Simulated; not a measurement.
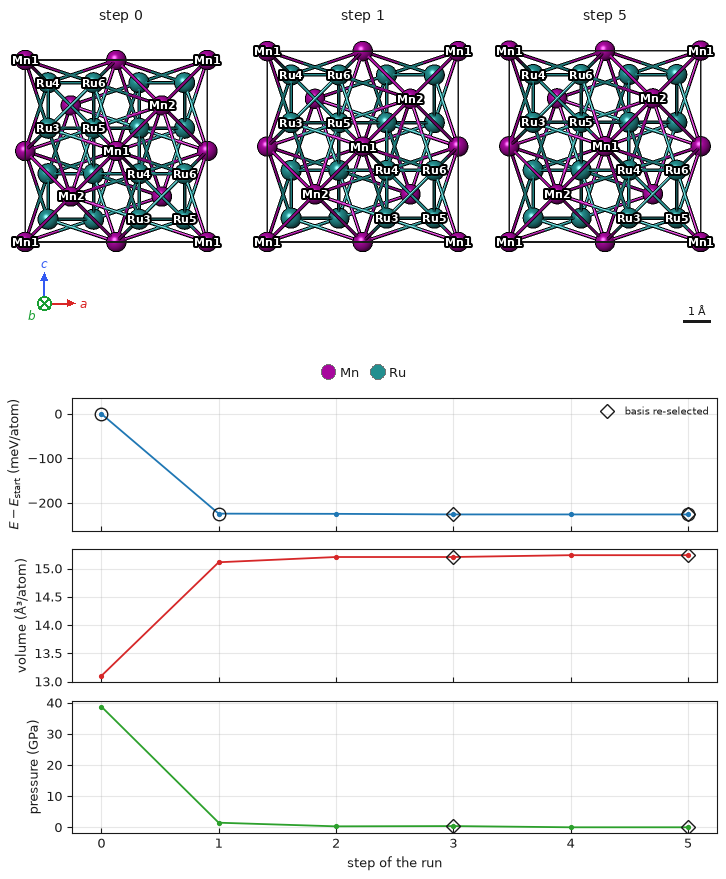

Frames of a relaxation of solid MnRu$_{2}$ (built on the cubic Laves (C15)_227 type) (coarse preliminary run), marked on the history of the run. The picture is a ball-and-stick view of the conventional cell (4 times the calculation's cell), seen along the b axis. Lengths and directions refer to the drawn axes.

Case: cubic Laves (C15) type (Fd-3m, No. 227).

These are results of DFT PBE, scalar-relativistic, plane waves, PAW, not measurements. Settings: plane-wave cutoff 420 eV; k-point mesh 4 × 4 × 4; occupations gaussian; smearing width 0.1 eV; collinear spin; cell and atoms relaxed; force threshold 0.04 eV/Å; at most 70 steps.

> What happens along the run?

No atom moves by more than 0.005 Å relative to the cell. The drawn cell changes as follows: a = b = c 6.800 → 7.151 Å (+5.2 %); the volume changes by +16.3 %. Near-neighbour distances that change, for instance: Mn1–Mn2 2.944 → 3.096 Å, Mn1–Ru3 2.819 → 2.965 Å, Ru3–Ru4 2.404 → 2.528 Å. The space group stays Fd-3m (No. 227). The energy falls by 226 meV per atom in 3 accepted moves (5 points after the start). All forces vanish by symmetry, so only the cell relaxes. Pressure: 38.78 GPa at the start and 0.01 GPa at the end. At 2 points the geometry stayed and the basis and grid were re-selected for the new cell (energy shift of 1.3 meV per atom at most each time). From step 0 to 1: volume +15.3 %, energy −224 meV per atom. From step 1 to 5: volume +0.8 %, energy −1.8 meV per atom.

```json
{"step": "0", "E − E(0), meV/atom": "0.00", "pressure, GPa": "38.78", "volume, Å³/atom": "13.100", "note": ""}
{"step": "1", "E − E(0), meV/atom": "-224.20", "pressure, GPa": "1.49", "volume, Å³/atom": "15.111", "note": ""}
{"step": "2", "E − E(0), meV/atom": "-224.67", "pressure, GPa": "0.32", "volume, Å³/atom": "15.204", "note": ""}
{"step": "3", "E − E(0), meV/atom": "-225.96", "pressure, GPa": "0.40", "volume, Å³/atom": "15.204", "note": "same geometry, new basis"}
{"step": "4", "E − E(0), meV/atom": "-225.99", "pressure, GPa": "0.01", "volume, Å³/atom": "15.236", "note": ""}
{"step": "5", "E − E(0), meV/atom": "-226.01", "pressure, GPa": "0.01", "volume, Å³/atom": "15.236", "note": "same geometry, new basis"}
```

Time and hardware: the PBE cell relaxation behind this (6 atoms in its input) needed 48 s of wall time on one thread of Intel Xeon Platinum 8259CL (Skylake/Cascade Lake), with a peak memory of 0.48 GiB. Launch command: `dft run input.yaml --threads 1 --pin off --max-ram 2560MiB --backend cpu --events-out ev --progress --plain --runs-dir out`. The host was shared, so the time is rough. The program was a development build.
